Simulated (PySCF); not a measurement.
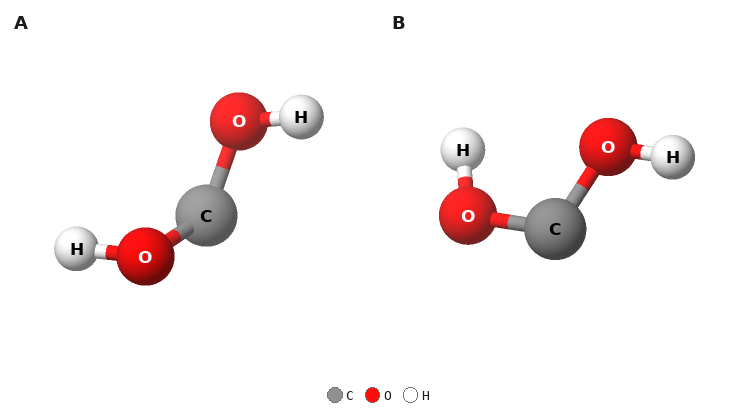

2 stationary structures of one formula. Charge 0. Spin states: A triplet, B singlet. Geometries: PBE0/def2-TZVP. Electronic energies: PBE0/def2-TZVP (PySCF 2.14.0), without zero-point energy.

Question: Rank them by energy, lowest first.

Answer: B is lowest (Cs, a minimum); A lies 52.3 kcal/mol above it (C2, a minimum).

Of two timed runs behind this (inputs of 5 atoms), the shorter took 42 s of wall time and the longer 78 s, on 4 threads of Arm Neoverse V1 or Intel Xeon Platinum 8259CL (Skylake/Cascade Lake). The hosts were shared, so the times are rough.
